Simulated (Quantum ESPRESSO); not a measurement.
# Cr (Chromium): parallel and opposed starts

Does Cr (Chromium) prefer parallel or opposed moments, or none?

Program: Quantum ESPRESSO 7.5. Level of theory: LDA; plane waves with GBRV 1.5 LDA potentials, no spin-orbit coupling. Results are calculated unless marked as measured.

**1. The starting structure**

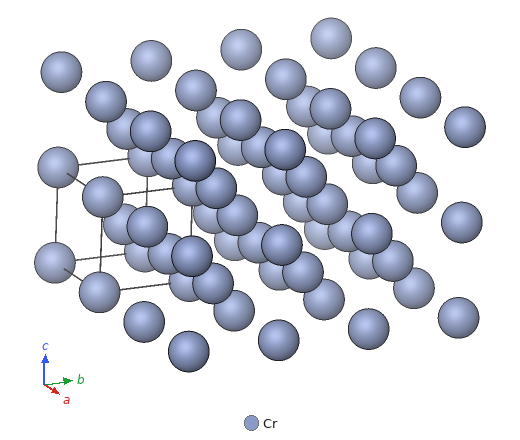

The cell as given, slightly off an axis (chromium light blue). 3×3×2 cells are drawn. This picture shows the conventional cell, with its axes. Some periodic images of atoms are drawn too.

Structure file:

```cif
data_structure
_symmetry_space_group_name_H-M 'Im-3m'
_symmetry_Int_Tables_number 229
_cell_length_a 2.8839
_cell_length_b 2.8839
_cell_length_c 2.8839
_cell_angle_alpha 90.000
_cell_angle_beta 90.000
_cell_angle_gamma 90.000
_cell_volume 23.99
loop_
_atom_site_label
_atom_site_type_symbol
_atom_site_symmetry_multiplicity
_atom_site_Wyckoff_symbol
_atom_site_fract_x
_atom_site_fract_y
_atom_site_fract_z
_atom_site_occupancy
Cr1 Cr 2 a 0.00000 0.00000 0.00000 1
```

The cell comes from the Crystallography Open Database.

**2. Run 1 (ferro +)**

The signs are those of the starting moments on the seeded atoms, the atoms that are given a moment.

Contents of pw.in:

```
&CONTROL
  calculation = 'scf'
  prefix = 'pwscf'
  outdir = './tmp'
  pseudo_dir = './pseudo'
  disk_io = 'nowf'
/
&SYSTEM
  ibrav = 0
  celldm(1) = 8
  nat = 1
  ntyp = 1
  ecutwfc = 40
  ecutrho = 280
  nbnd = 14
  occupations = 'smearing'
  smearing = 'fd'
  degauss = 0.00734986
  nspin = 2
  starting_magnetization(1) = 0.1786
/
&ELECTRONS
  conv_thr = 2d-09
  electron_maxstep = 150
  mixing_beta = 0.3
/
ATOMIC_SPECIES
Cr     51.9961 cr_lda_v1.5.uspp.F.UPF
CELL_PARAMETERS alat
  -0.3406113231755    0.3406113231755    0.3406113231755
   0.3406113231755   -0.3406113231755    0.3406113231755
   0.3406113231755    0.3406113231755   -0.3406113231755
ATOMIC_POSITIONS crystal
Cr      0.0000000000    0.0000000000    0.0000000000
K_POINTS automatic
12 12 12 0 0 0
```

On the command line:

```
$ OMP_NUM_THREADS=1 mpirun -n 4 pw.x -nk 4 -in pw.in > pw.out
```

What it wrote:

```text
Program PWSCF v.7.5 starts

     Message from routine setup:
     using ibrav=0 with symmetry is DISCOURAGED, use correct ibrav instead

     K-points division:     npool     =       4
     Subspace diagonalization in iterative solution of the eigenvalue problem:

     G-vector sticks info
     --------------------
     sticks:   dense  smooth     PW     G-vecs:    dense   smooth      PW
     Sum         471     265    117                 6459     2779     791

     Using Slab Decomposition

     bravais-lattice index     =            0
     lattice parameter (alat)  =       8.0000  a.u.
     unit-cell volume          =      80.9296 (a.u.)^3
     number of atoms/cell      =            1
     number of atomic types    =            1
     number of electrons       =        14.00
     number of Kohn-Sham states=           14
     kinetic-energy cutoff     =      40.0000  Ry
     charge density cutoff     =     280.0000  Ry
     scf convergence threshold =      2.0E-09
     mixing beta               =       0.3000
     number of iterations used =            8  plain     mixing
     Exchange-correlation=  SLA  PZ   NOGX NOGC
                           (   1   1   0   0   0   0   0)

     celldm(1)=   8.000000  celldm(2)=   0.000000  celldm(3)=   0.000000
     celldm(4)=   0.000000  celldm(5)=   0.000000  celldm(6)=   0.000000

     crystal axes: (cart. coord. in units of alat)
               a(1) = (  -0.340611   0.340611   0.340611 )
               a(2) = (   0.340611  -0.340611   0.340611 )
               a(3) = (   0.340611   0.340611  -0.340611 )

     reciprocal axes: (cart. coord. in units 2 pi/alat)
               b(1) = ( -0.000000  1.467949  1.467949 )
               b(2) = (  1.467949 -0.000000  1.467949 )
               b(3) = (  1.467949  1.467949  0.000000 )

     PseudoPot. # 1 for Cr read from file:
     cr_lda_v1.5.uspp.F.UPF
     Pseudo is Ultrasoft + core correction, Zval = 14.0
     Generated by new atomic code, or converted to UPF format
     Using radial grid of  857 points,  6 beta functions with:
                l(1) =   0
                l(2) =   0
                l(3) =   1
                l(4) =   1
                l(5) =   2
                l(6) =   2
     Q(r) pseudized with  8 coefficients,  rinner =    0.950   0.950   0.950
                                                       0.950   0.950

     atomic species   valence    mass     pseudopotential
     Cr               14.00    51.99610     Cr( 1.00)

     Starting magnetic structure
     atomic species   magnetization
     Cr              0.179

     48 Sym. Ops., with inversion, found

   Cartesian axes

     site n.     atom                  positions (alat units)
         1        Cr     tau(   1) = (   0.0000000   0.0000000   0.0000000  )

     number of k points=    72  Fermi-Dirac smearing, width (Ry)=  0.0073
                       cart. coord. in units 2pi/alat
        k(    1) = (   0.0000000   0.0000000   0.0000000), wk =   0.0005787
        k(    2) = (   0.1223291   0.1223291   0.0000000), wk =   0.0069444
        k(    3) = (   0.2446581   0.2446581   0.0000000), wk =   0.0069444
        k(    4) = (   0.3669872   0.3669872   0.0000000), wk =   0.0069444
        k(    5) = (   0.4893163   0.4893163   0.0000000), wk =   0.0069444
        [... 67 further k-points ...]

     Dense  grid:     6459 G-vectors     FFT dimensions: (  25,  25,  25)

     Smooth grid:     2779 G-vectors     FFT dimensions: (  20,  20,  20)

     Check: negative core charge=   -0.000011
     Generating pointlists ...
     new r_m :   0.2434 (alat units)  1.9469 (a.u.) for type    1

     Initial potential from superposition of free atoms

     starting charge      13.0000, renormalised to      14.0000

     negative rho (up, down):  7.647E-04 5.330E-04
     Starting wfcs are   10 randomized atomic wfcs +    4 random wfcs

     Self-consistent Calculation

     iteration #  1     ecut=    40.00 Ry     beta= 0.30
     Davidson diagonalization with overlap
     ethr =  1.00E-02,  avg # of iterations =  4.8

     negative rho (up, down):  8.678E-04 7.829E-04

     total energy              =    -175.19428639 Ry
     estimated scf accuracy    <       2.20724468 Ry

     total magnetization       =     0.38 Bohr mag/cell
     absolute magnetization    =     0.40 Bohr mag/cell

     iteration #  2     ecut=    40.00 Ry     beta= 0.30
     Davidson diagonalization with overlap
     ethr =  1.00E-02,  avg # of iterations =  1.8

     negative rho (up, down):  7.402E-04 8.604E-04

     total energy              =    -175.44343895 Ry
     estimated scf accuracy    <       0.11243024 Ry

     total magnetization       =     0.51 Bohr mag/cell
     absolute magnetization    =     0.52 Bohr mag/cell

     iteration #  3     ecut=    40.00 Ry     beta= 0.30
     Davidson diagonalization with overlap
     ethr =  8.03E-04,  avg # of iterations =  1.9

     negative rho (up, down):  2.205E-04 7.637E-04

     total energy              =    -175.47400306 Ry
     estimated scf accuracy    <       0.02339316 Ry

     total magnetization       =     0.44 Bohr mag/cell
     absolute magnetization    =     0.45 Bohr mag/cell

     [... further iterations left out ...]

     iteration # 10     ecut=    40.00 Ry     beta= 0.30
     Davidson diagonalization with overlap
     ethr =  5.08E-08,  avg # of iterations =  1.4

     negative rho (up, down):  6.194E-04 6.186E-04

     total energy              =    -175.48425820 Ry
     estimated scf accuracy    <       0.00000011 Ry

     total magnetization       =    -0.00 Bohr mag/cell
     absolute magnetization    =     0.00 Bohr mag/cell

     iteration # 11     ecut=    40.00 Ry     beta= 0.30
     Davidson diagonalization with overlap
     ethr =  7.72E-10,  avg # of iterations =  1.2

     negative rho (up, down):  6.189E-04 6.188E-04

     total energy              =    -175.48425820 Ry
     estimated scf accuracy    <       0.00000008 Ry

     total magnetization       =    -0.00 Bohr mag/cell
     absolute magnetization    =     0.00 Bohr mag/cell

     iteration # 12     ecut=    40.00 Ry     beta= 0.30
     Davidson diagonalization with overlap
     ethr =  5.58E-10,  avg # of iterations =  1.0

     negative rho (up, down):  6.188E-04 6.188E-04

     total energy              =    -175.48425821 Ry
     estimated scf accuracy    <          3.7E-09 Ry

     total magnetization       =    -0.00 Bohr mag/cell
     absolute magnetization    =     0.00 Bohr mag/cell

     iteration # 13     ecut=    40.00 Ry     beta= 0.30
     Davidson diagonalization with overlap
     ethr =  2.61E-11,  avg # of iterations =  1.3

     negative rho (up, down):  6.188E-04 6.188E-04

     Magnetic moment per site  (integrated on atomic sphere of radius R)
     atom   1 (R=0.243)  charge= 12.2623  magn=  0.0000

     End of self-consistent calculation

     Number of k-points >= 100: set verbosity='high' to print the bands.

     the Fermi energy is    18.2900 ev

!    total energy              =    -175.48425821 Ry
     estimated scf accuracy    <          2.3E-10 Ry
     smearing contrib. (-TS)   =      -0.00175881 Ry
     internal energy E=F+TS    =    -175.48249940 Ry

     The total energy is F=E-TS. E is the sum of the following terms:
     one-electron contribution =     -59.86621379 Ry
     hartree contribution      =      37.38384638 Ry
     xc contribution           =     -22.11602238 Ry
     ewald contribution        =    -130.88410961 Ry

     total magnetization       =     0.00 Bohr mag/cell
     absolute magnetization    =     0.00 Bohr mag/cell

     convergence has been achieved in  13 iterations

=------------------------------------------------------------------------------=
   JOB DONE.
=------------------------------------------------------------------------------=
```

The job ended after 2.6 s (4 MPI ranks of Arm Neoverse V2, shared host; peak memory 0.22 GiB).

The spin moment in the atom's sphere vanishes on all atoms.

Read from the output:

```yaml
smearing_term_ts: 0.02393 eV
magnetization: 0 μB
absolute_magnetization: 0 μB
final_state: non-magnetic
```

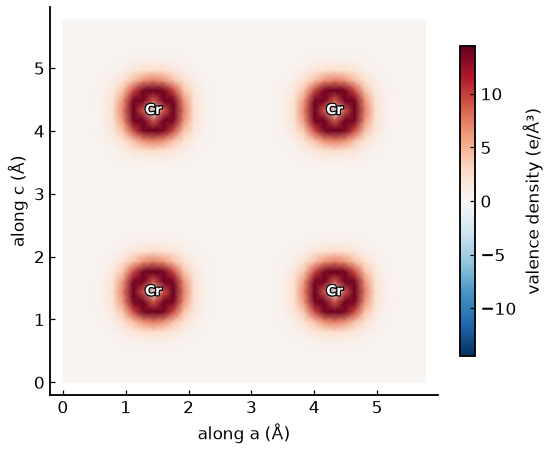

Valence density in the ac plane of the conventional cell at fractional y = 0.000, with atoms of Cr within 0.2 Å of it. It is the smooth field of the valence electrons, not physical close to the nuclei. The map starts off the cell's origin, so that atoms lie inside it.

**3. Run 2, typed as antiferro q=(0,0,1/2) +−**

This order needs a doubled cell of 2 atoms. The wavevector q is in fractions of the reciprocal vectors of the crystal's primitive cell, as the cells of these inputs are built from it; moments change sign between cells as cos(2π q·R).

Contents of pw.in:

```
&CONTROL
  calculation = 'scf'
  prefix = 'pwscf'
  outdir = './tmp'
  pseudo_dir = './pseudo'
  disk_io = 'nowf'
/
&SYSTEM
  ibrav = 0
  celldm(1) = 8
  nat = 2
  ntyp = 2
  ecutwfc = 40
  ecutrho = 280
  nbnd = 21
  occupations = 'smearing'
  smearing = 'fd'
  degauss = 0.00734986
  nspin = 2
  starting_magnetization(1) = 0.1786
  starting_magnetization(2) = -0.1786
/
&ELECTRONS
  conv_thr = 4d-09
  electron_maxstep = 150
  mixing_beta = 0.3
/
ATOMIC_SPECIES
Cr1    51.9961 cr_lda_v1.5.uspp.F.UPF
Cr2    51.9961 cr_lda_v1.5.uspp.F.UPF
CELL_PARAMETERS alat
  -0.3406113231755    0.3406113231755    0.3406113231755
   0.3406113231755   -0.3406113231755    0.3406113231755
   0.6812226463510    0.6812226463510   -0.6812226463510
ATOMIC_POSITIONS crystal
Cr1     0.0000000000    0.0000000000    0.0000000000
Cr2     0.0000000000    0.0000000000    0.5000000000
K_POINTS automatic
12 12 6 0 0 0
```

What it wrote:

```text
[banner, memory and clock lines left out]
Program PWSCF v.7.5 starts

     Message from routine setup:
     using ibrav=0 with symmetry is DISCOURAGED, use correct ibrav instead

     bravais-lattice index     =            0
     lattice parameter (alat)  =       8.0000  a.u.
     unit-cell volume          =     161.8591 (a.u.)^3
     number of atoms/cell      =            2
     number of atomic types    =            2
     number of electrons       =        28.00
     number of Kohn-Sham states=           21
     kinetic-energy cutoff     =      40.0000  Ry
     charge density cutoff     =     280.0000  Ry
     scf convergence threshold =      4.0E-09
     mixing beta               =       0.3000
     number of iterations used =            8  plain     mixing
     Exchange-correlation=  SLA  PZ   NOGX NOGC
                           (   1   1   0   0   0   0   0)

     celldm(1)=   8.000000  celldm(2)=   0.000000  celldm(3)=   0.000000
     celldm(4)=   0.000000  celldm(5)=   0.000000  celldm(6)=   0.000000

     crystal axes: (cart. coord. in units of alat)
               a(1) = (  -0.340611   0.340611   0.340611 )
               a(2) = (   0.340611  -0.340611   0.340611 )
               a(3) = (   0.681223   0.681223  -0.681223 )

     reciprocal axes: (cart. coord. in units 2 pi/alat)
               b(1) = ( -0.000000  1.467949  1.467949 )
               b(2) = (  1.467949 -0.000000  1.467949 )
               b(3) = (  0.733974  0.733974  0.000000 )

     PseudoPot. # 1 for Cr read from file:
     cr_lda_v1.5.uspp.F.UPF
     Pseudo is Ultrasoft + core correction, Zval = 14.0

     PseudoPot. # 2 for Cr read from file:
     cr_lda_v1.5.uspp.F.UPF
     Pseudo is Ultrasoft + core correction, Zval = 14.0

     atomic species   valence    mass     pseudopotential
     Cr1              14.00    51.99610     Cr( 1.00)
     Cr2              14.00    51.99610     Cr( 1.00)

     Starting magnetic structure
     atomic species   magnetization
     Cr1             0.179
     Cr2            -0.179

      8 Sym. Ops., with inversion, found

   Cartesian axes

     site n.     atom                  positions (alat units)
         1        Cr1    tau(   1) = (   0.0000000   0.0000000   0.0000000  )
         2        Cr2    tau(   2) = (   0.3406113   0.3406113  -0.3406113  )

     number of k points=   154  Fermi-Dirac smearing, width (Ry)=  0.0073

     Number of k-points >= 100: set verbosity='high' to print them.

     Dense  grid:    12839 G-vectors     FFT dimensions: (  25,  25,  54)

     Smooth grid:     5515 G-vectors     FFT dimensions: (  20,  20,  40)

     Check: negative core charge=   -0.000011
     Generating pointlists ...
     new r_m :   0.2434 (alat units)  1.9469 (a.u.) for type    1
     new r_m :   0.2434 (alat units)  1.9469 (a.u.) for type    2

     Initial potential from superposition of free atoms

     starting charge      26.0000, renormalised to      28.0000

     negative rho (up, down):  1.202E-03 1.202E-03
     Starting wfcs are   20 randomized atomic wfcs +    1 random wfcs

     Self-consistent Calculation

     iteration #  1     ecut=    40.00 Ry     beta= 0.30
     Davidson diagonalization with overlap
     ethr =  1.00E-02,  avg # of iterations =  3.4

     negative rho (up, down):  1.520E-03 1.520E-03

     total energy              =    -350.46030013 Ry
     estimated scf accuracy    <       4.22850372 Ry

     total magnetization       =    -0.00 Bohr mag/cell
     absolute magnetization    =     1.36 Bohr mag/cell

     iteration #  2     ecut=    40.00 Ry     beta= 0.30
     Davidson diagonalization with overlap
     ethr =  1.00E-02,  avg # of iterations =  2.0

     negative rho (up, down):  1.503E-03 1.503E-03

     total energy              =    -350.87153289 Ry
     estimated scf accuracy    <       0.23695964 Ry

     total magnetization       =     0.00 Bohr mag/cell
     absolute magnetization    =     2.06 Bohr mag/cell

     [... further iterations left out ...]

     iteration # 16     ecut=    40.00 Ry     beta= 0.30
     Davidson diagonalization with overlap
     ethr =  3.15E-11,  avg # of iterations =  2.2

     negative rho (up, down):  1.146E-03 1.146E-03

     total energy              =    -350.96851973 Ry
     estimated scf accuracy    <          7.1E-09 Ry

     total magnetization       =     0.00 Bohr mag/cell
     absolute magnetization    =     0.00 Bohr mag/cell

     iteration # 17     ecut=    40.00 Ry     beta= 0.30
     Davidson diagonalization with overlap
     ethr =  2.54E-11,  avg # of iterations =  2.0

     negative rho (up, down):  1.146E-03 1.146E-03

     Magnetic moment per site  (integrated on atomic sphere of radius R)
     atom   1 (R=0.243)  charge= 12.2634  magn=  0.0000
     atom   2 (R=0.243)  charge= 12.2634  magn=  0.0000

     End of self-consistent calculation

     Number of k-points >= 100: set verbosity='high' to print the bands.

     the Fermi energy is    18.2899 ev

!    total energy              =    -350.96851974 Ry
     estimated scf accuracy    <          3.0E-10 Ry
     smearing contrib. (-TS)   =      -0.00351763 Ry
     internal energy E=F+TS    =    -350.96500211 Ry

     The total energy is F=E-TS. E is the sum of the following terms:
     one-electron contribution =    -119.73275610 Ry
     hartree contribution      =      74.76808343 Ry
     xc contribution           =     -44.23211022 Ry
     ewald contribution        =    -261.76821922 Ry

     total magnetization       =     0.00 Bohr mag/cell
     absolute magnetization    =     0.00 Bohr mag/cell

     convergence has been achieved in  17 iterations
```

Wall time 20 s (4 MPI ranks); peak memory 0.33 GiB; 78 s of CPU time.

The spin moment in the atom's sphere vanishes on all atoms.

Numbers from this step:

```yaml
smearing_term_ts: 0.04786 eV
magnetization: 0 μB
absolute_magnetization: 0 μB
final_state: non-magnetic
```

[end of part 1 of 2]

[Logs and program files are shortened in this print: banners, set-up blocks, solver, clock and traceback lines can be left out without a mark of their own.]

[Logs are printed without paths, hosts, clocks, repeated set-up lines and the standing remarks that a program may print on its own settings, such as how far it seeks lower states.]

[Hosts, paths, dates, database ids (printed as entryN), source tags and the programs' standing remarks are cut or masked in the printed files.]

[Where a cell is said to come from a database of computed structures, the database is the Materials Project.]
